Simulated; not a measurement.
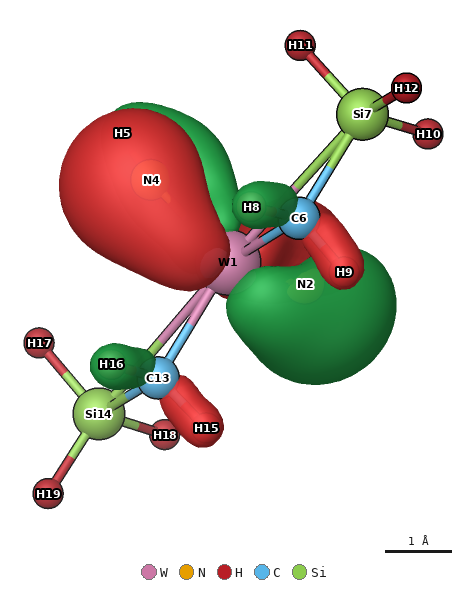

C2H12N2Si2W (charge +1, doublet). The HOMO−1 (β) at ±0.08 Å⁻³ᐟ² (green and red are the two phases), seen at an oblique angle.

Geometry: r2SCAN-D4/def2-SVP; ⟨S²⟩ = 0.80, above the pure value of 0.75; core potentials replace the inner electrons of W.

Level of theory: UKS PBE0-D4/def2-TZVP.

Input file:

```
crystal:
  periodic: [false, false, false]
  atoms:
    - {symbol: W, position_ang: [0.108848, -0.000354, 0.047127]}
    - {symbol: N, position_ang: [0.040545, 0.001481, 1.816801]}
    - {symbol: H, position_ang: [0.408673, 0.001723, 2.771935]}
    - {symbol: N, position_ang: [1.757956, -0.003586, -0.607181]}
    - {symbol: H, position_ang: [2.781052, -0.005063, -0.572509]}
    - {symbol: C, position_ang: [-0.813017, 1.763007, -0.599330]}
    - {symbol: Si, position_ang: [0.087736, 3.303215, 0.082608]}
    - {symbol: H, position_ang: [-0.788271, 1.743442, -1.707287]}
    - {symbol: H, position_ang: [-1.860440, 1.726387, -0.238598]}
    - {symbol: H, position_ang: [-0.008899, 3.307079, 1.567235]}
    - {symbol: H, position_ang: [1.507099, 3.278997, -0.366118]}
    - {symbol: H, position_ang: [-0.628638, 4.479767, -0.503725]}
    - {symbol: C, position_ang: [-0.819012, -1.761818, -0.595954]}
    - {symbol: Si, position_ang: [0.070877, -3.302943, 0.098022]}
    - {symbol: H, position_ang: [-1.867860, -1.718393, -0.240090]}
    - {symbol: H, position_ang: [-0.789193, -1.747337, -1.703832]}
    - {symbol: H, position_ang: [1.495713, -3.281517, -0.333549]}
    - {symbol: H, position_ang: [-0.043631, -3.305245, 1.581284]}
    - {symbol: H, position_ang: [-0.639538, -4.478842, -0.496808]}
basis:
  gaussian: {orbitals: def2-TZVP, initial_orbitals: start.molden}
total_charge: 1
magnetization: {spin_polarized: true, initial_magnetization: 1}
hamiltonian: {xc: pbe0, dispersion: d4}
scf: {omitted_lower_state_checks: [starts]}
output: {orbitals: {seedname: orbitals}}
```

Run with:

```sh
dft run in.yaml --threads 4 --pin off --events-out ev --progress --plain --max-ram 4787MiB
```

**Describe this orbital and give its energy.**

By Hirshfeld shares it lies mainly on N4 (about 35 %), N2 (about 35 %) and W1 (about 15 %); largely a combination of lone pairs on N4 and N2. Its energy is −12.77 eV.

Time and hardware: the PBE0-D4/def2-TZVP single point behind this (19 atoms in its input) took 33 s (wall time) on 4 threads of Arm Neoverse V1. The host was shared with other jobs. The program was a development build.
